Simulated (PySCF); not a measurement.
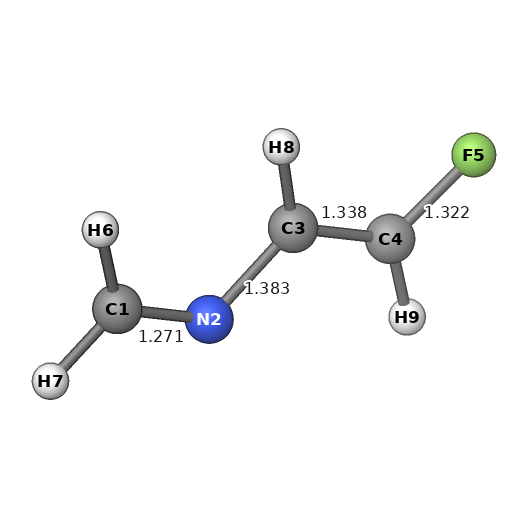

The numbers beside the sticks are distances in Å. Sticks don't show bond order. The computed structure is the end point of a PBE0-D3(BJ)/def2-SVP optimisation. No frequency run is at hand to confirm it as a minimum.

> Assign a bond order to each marked bond.

C1–N2 double; N2–C3 single; C3–C4 double; C4–F5 single.

> Write the SMILES.

C=N/C=C/F

Run time: the PBE0-D3(BJ)/def2-SVP geometry optimisation behind this (9 atoms in its input) took 18 s on one thread (processor not recorded).
